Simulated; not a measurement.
## CaO: single-point calculation

The run: single-point calculation of CaO (Fm-3m, 2 atoms in the cell). Method and program: DFT BLYP, scalar-relativistic, plane waves, PAW, no spin polarisation.

It belongs to a series of runs on one base structure; here: volume 14.524 Å³/atom.

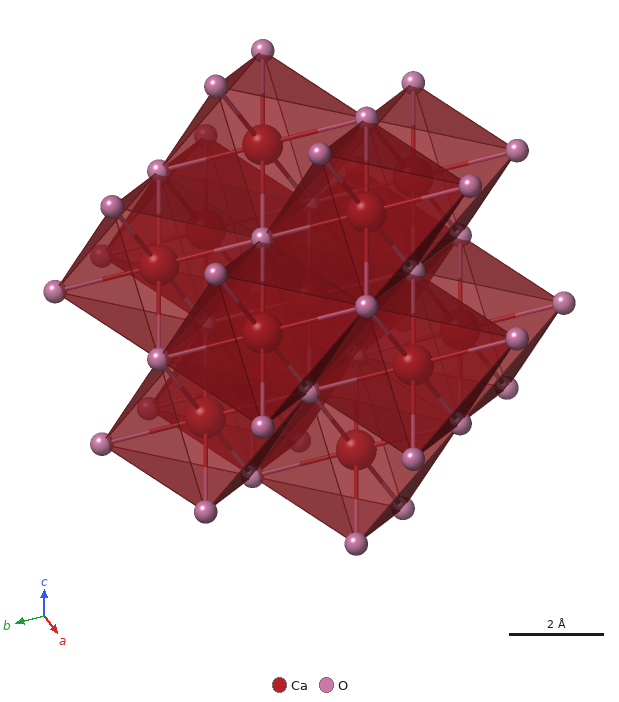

**Figure 1.** The structure as given in the input (polyhedral view of the cell 4 times as large as that of the calculation, set on its symmetry axes, seen at an oblique angle; polyhedra are completed across the faces of the cell). An atom can appear more than once, as a periodic image.

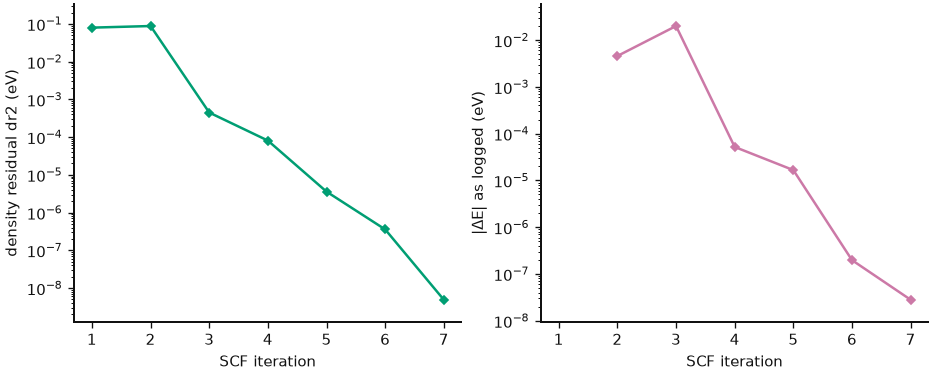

**Figure 2.** Convergence of the self-consistent field: density residual dr2 and size of the energy change against the SCF iteration. The residual falls almost steadily, with no more than small rises.

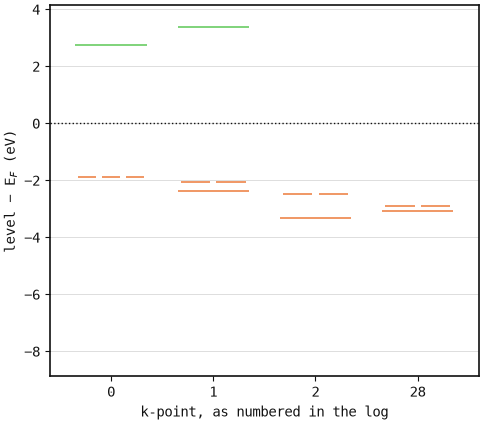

**Figure 3.** Kohn–Sham levels near the Fermi level (dotted) at the few k-points that the log prints; levels within 0.02 eV of each other stand side by side. Among these points the highest filled and lowest empty levels are 4.62 eV apart; the gap on the full mesh, 3.75 eV, has an edge at a point that isn't printed.

The input that produced these results follows, with the program's output.

Input
```yaml
crystal:
  lattice:
    - [0.0, 2.4398305462, 2.4398305462]
    - [2.4398305462, 0.0, 2.4398305462]
    - [2.4398305462, 2.4398305462, 0.0]
  atoms:
    - { symbol: Ca, position: [0.5, 0.5, 0.5] }
    - { symbol: O, position: [0.0, 0.0, 0.0] }
basis:
  ecutwfc: 420
  ecutrho_ratio: 4
kpoints:
  mp_grid: { grid: [8, 8, 8] }
hamiltonian:
  xc: blyp
scf:
  occupations: { method: gaussian, width: 0.05 }
output:
  forces: true
  stress: true
  eigenvalues: true
```

Launched with:
```bash
dft run input.yaml --threads 4 --pin off --max-ram 8192MiB --backend cpu --events-out ev --progress --plain --runs-dir out
```

Output
```
Engine: dft, aarch64-unknown-linux-gnu
Pseudopotentials: kind: paw
Pseudopotential: Ca, paw, valence charge 10, recommended cutoff 420 eV (normal), Ca.paw
Pseudopotential: O, paw, valence charge 6, recommended cutoff 420 eV (normal), O.paw
Functional definition: BLYP
  parameter beta = 0.0042
  parameter a = 0.04918
  parameter b = 0.132
  parameter c = 0.2533
  parameter d = 0.349
  exchange = b88_x(beta = beta)
  correlation = lyp_c(a = a, b = b, c = c, d = d)
Crystal: 2 atoms, lattice volume = 29.048 Å³
Basis set: ecut = 420 eV, 537 PW (Γ), exchange–correlation on 48×48×48 points (8 copies of the dense FFT grid, shifted against one another)
Bands: 12, of which v1, the nominal top of the filled ones, is band 8 counted from 1 (7 counted from 0)
Symmetry: 48 space group operations
Space group: Fm-3m (ITA 225), of the structure as read, at distance tolerance 3.1e-5 Å
k-points: 29 of 512
Non-local potential: Ca, projectors of the file, l = 0: 3, l = 1: 2, l = 2: 2
Non-local potential: O, projectors of the file, l = 0: 2, l = 1: 2, l = 2: 1
PAW form: soft (Blöchl's): semilocal exchange-correlation on the pseudo side does not see the compensation charge
PAW frozen core: Ca, regenerated for the run's functional, and the local potential with it (the file was generated under x = pbe(κ = 0.804, μ = 0.2195149727645171), c = pbe(β = 0.06672455060314922))
PAW frozen core: O, regenerated for the run's functional, and the local potential with it (the file was generated under x = pbe(κ = 0.804, μ = 0.2195149727645171), c = pbe(β = 0.06672455060314922))
PAW one-centre angular grid: Ca, 110 points (default); XC on 64 Gauss nodes
PAW one-centre angular grid: O, 110 points (default); XC on 64 Gauss nodes
Initial density: superposition of atomic densities (neutral atoms: chi_scale 0, normalization atom), corrected by the library's trained network
Initial wavefunctions: pseudopotential atomic-orbital guess
Functional: x = b88, c = lyp
SCF iter   1: F=—  HF=-2395.796359 eV  |F-HF|=—  |Δ(HF+E_count)|=         —  Δρ=1.85e-2  dr2=7.95e-2  ethr=1.77e-3  ⟨swp⟩=7.0  Hψ=2404  notcnv=0
preconditioner: auto → none  [insulator: Δε(μ)=3.987 eV  Ē_g=18.034 eV  σ=0.050 eV  W_gap=1.00  n_scr=8 (ndim 8)  ℏωp=25.8 eV  f_vac=0.000  D(μ)=0.00/eV (n_scr^D=0)  ε∞_Penn≈3.0]
SCF iter   2: F=—  HF=-2395.800925 eV  |F-HF|=—  |Δ(HF+E_count)|=   4.57e-3  Δρ=1.80e-2  dr2=8.77e-2  ethr=4.97e-4  ⟨swp⟩=2.0  Hψ=806  notcnv=0
SCF iter   3: F=—  HF=-2395.780931 eV  |F-HF|=—  |Δ(HF+E_count)|=   2.00e-2  Δρ=1.61e-3  dr2=4.47e-4  ethr=4.97e-4  ⟨swp⟩=2.0  Hψ=548  notcnv=0
SCF iter   4: F=—  HF=-2395.780983 eV  |F-HF|=—  |Δ(HF+E_count)|=   5.19e-5  Δρ=6.34e-4  dr2=8.07e-5  ethr=2.79e-6  ⟨swp⟩=2.0  Hψ=543  notcnv=0
SCF iter   5: F=—  HF=-2395.781000 eV  |F-HF|=—  |Δ(HF+E_count)|=   1.66e-5  Δρ=1.25e-4  dr2=3.58e-6  ethr=5.04e-7  ⟨swp⟩=2.0  Hψ=448  notcnv=0
SCF iter   6: F=—  HF=-2395.781000 eV  |F-HF|=—  |Δ(HF+E_count)|=   1.97e-7  Δρ=3.71e-5  dr2=3.57e-7  ethr=2.23e-8  ⟨swp⟩=2.0  Hψ=409  notcnv=0
SCF iter   7: F=-2395.781000 eV  HF=-2395.781000 eV  |F-HF|=3.78e-9  |Δ(HF+E_count)|=   2.80e-8  Δρ=4.49e-6  dr2=4.88e-9  ethr=6.25e-10  ⟨swp⟩=5.1  Hψ=1546  notcnv=0
SCF 1 converged in 7 iterations: F = -2395.781000 eV  dr2 = 4.88e-9
  greatest PAW one-centre occupation: 0.996 electrons in one spin orbital (limit 2), on the Ca atom at site 0 (counted from 0), in its partial waves of l = 0
SCF converged after 7 iterations
Free energy (F): -2395.781000 eV
Harris-Foulkes:  -2395.781000 eV  (|F-HF|=3.78e-9)
Internal energy: -2395.781000 eV  (E = F + TS)
E sigma→0 (E₀):  -2395.781000 eV
Fermi energy:    9.396135 eV
--- Per-component energies (eV) ---
  E_band       = -105.250147
  E_kinetic    = 455.244579
  E_local      = -918.741901  (includes V_loc(G=0)·N_el)
  E_nonlocal   = 112.956613
  E_hartree    = 305.363927
  E_xc         = -210.954811
  E_vxc        = -264.648577  (∫ρ·V_xc dr)
  E_paw        = -1026.707304  (= ΣΔE_a)
  E_vpaw       = -100.792246  (= ΣTr[D̂ρ^β])
  E_aug_tail   = 0.002464  (compensation charges beyond the density's cutoff)
  E_ewald      = -1112.965090
  E_core_change = 0.020523  (= ΣΔE_core)
  E_smearing   = -0.000000  (= −TS)
  E_closure    = -0.000000  (closes the sum)
  Σ components = -2395.781000   (vs F -2395.781000, Δ=0.00e0)
--- Forces (eV/Å), atoms counted from 1 ---
  atom   1  Ca     0.00000000     0.00000000     0.00000000
  atom   2  O     -0.00000000     0.00000000     0.00000000
  max |Σ_I F_I| component: 3.46e-29 eV/Å
--- Stress (GPa, compression-positive) ---
       -0.590537       0.000000      -0.000000
       -0.000000      -0.590537      -0.000000
       -0.000000      -0.000000      -0.590537
  P = ⅓ Tr σ = -0.5905 GPa (-5.905 kbar)
--- Band table (eV; the first three rows and the last of 29) ---
  k-point 0: bands = ["-30.3588", "-11.2023", "-11.2023", "-11.2023", "-7.8251", "7.5191", "7.5191", "7.5191", "12.1364", "13.5884", "13.5884", "13.5884"]
  k-point 1: bands = ["-30.3469", "-11.3607", "-11.2092", "-11.2092", "-7.6546", "7.0212", "7.3269", "7.3269", "12.7928", "13.5725", "13.8311", "13.8311"]
  k-point 2: bands = ["-30.3179", "-11.6954", "-11.2257", "-11.2257", "-7.2892", "6.0878", "6.9131", "6.9131", "13.6719", "14.2090", "14.4651", "14.4651"]
  k-point 28: bands = ["-30.2510", "-11.5498", "-11.5498", "-11.5343", "-7.2986", "6.3189", "6.5056", "6.5056", "13.7330", "13.7330", "15.5169", "16.6024"]
```

Key numbers

- outcome: converged
- space group (tolerance 0.01 Å): Fm-3m (225)
- electrons treated: 16
- free energy: −2395.7810 eV
- Fermi energy: 9.396 eV
- gap on the k-point mesh: 3.75 eV
- pressure: −0.59 GPa
- largest force (length of the vector): under 0.001 eV/Å
- hardware: 4 threads of Arm Neoverse V2, 24 GiB of memory available, shared host
- peak memory: 0.26 GiB

Timing: the BLYP single point behind this (2 atoms in its input) needed 0.32 s (wall time) on 4 threads of Arm Neoverse V2. The machine was shared with other jobs. The program was a development build.
